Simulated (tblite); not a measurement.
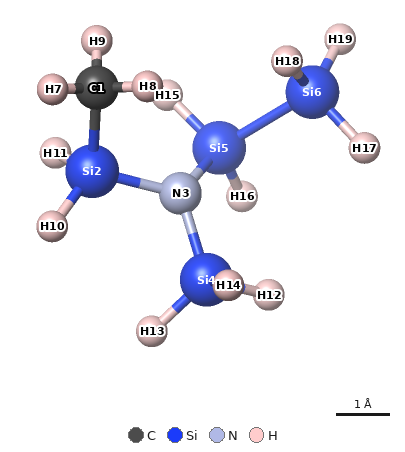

This is the input geometry for a relaxation of CH₁₃NSi₄. A ball-and-stick model, seen at a tilt.

Theory: GFN2-xTB geometry optimisation, gas phase (tblite 0.8.0).

```xyz
19

C    -0.9982    2.2596    0.6461
Si   -1.6108    0.8120   -0.3892
N    -0.4376   -0.4867   -0.1554
Si   -1.0527   -2.0626    0.2180
Si    1.0348   -0.3884   -1.0768
Si    2.6851   -0.2901    0.4333
H    -1.8919    2.8001    1.0069
H    -0.4391    1.8740    1.5365
H    -0.2930    2.8838    0.0800
H    -2.9959    0.4647   -0.0716
H    -1.5466    1.2544   -1.7818
H    -0.0336   -3.0680   -0.1514
H    -2.2913   -2.3790   -0.4857
H    -1.2627   -2.1175    1.6884
H     0.9989    0.8747   -1.8731
H     1.2012   -1.5657   -1.9393
H     2.7515   -1.6344    1.0442
H     2.2288    0.6733    1.4545
H     3.9434    0.1050   -0.1910
```

Where does the relaxation end?

After 106 geometry steps the energy has fallen by 44.0 kJ/mol. The largest move after the best rigid fit is that of H9, 0.53 Å. Largest moves by element: H 0.53 Å, N 0.41 Å, C 0.14 Å, Si 0.14 Å. Near-neighbour distances that change, for instance: Si5–Si6 2.239 → 2.305 Å, C1–H8 1.120 → 1.087 Å, Si2–N3 1.766 → 1.746 Å, Si4–H14 1.486 → 1.467 Å. Bond angles that change, for instance: Si5–Si6–H18 105.5° → 115.1°, Si5–Si6–H17 105.8° → 113.6°, N3–Si2–H10 115.2° → 107.7°. Among other motions, groups turn about C1–Si2 by about 35°.

Final geometry:

```xyz
19

C    -0.8989    2.1584    0.6710
Si   -1.6636    0.8087   -0.4190
N    -0.5875   -0.5618   -0.5273
Si   -1.0603   -2.0813    0.1732
Si    1.0242   -0.3463   -1.1843
Si    2.5850   -0.2333    0.5082
H    -1.5665    3.0107    0.7517
H    -0.7040    1.7962    1.6768
H     0.0424    2.5135    0.2602
H    -2.9266    0.3375    0.1536
H    -1.8831    1.3194   -1.7773
H    -0.0197   -3.0555   -0.1521
H    -2.3448   -2.4823   -0.4005
H    -1.1717   -1.9431    1.6293
H     0.9476    0.8589   -2.0254
H     1.2378   -1.4721   -2.1090
H     2.7636   -1.5006    1.2289
H     2.3041    0.7654    1.5493
H     3.9124    0.1168   -0.0148
```

After the run, drawn alike:

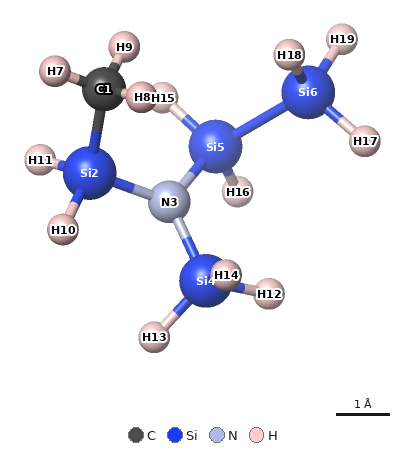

The GFN2-xTB geometry optimisation behind this (19 atoms in its input) took 1.7 s of wall time on one thread of Arm Neoverse N1, with a peak memory of 0.18 GiB. The host was shared with other jobs.
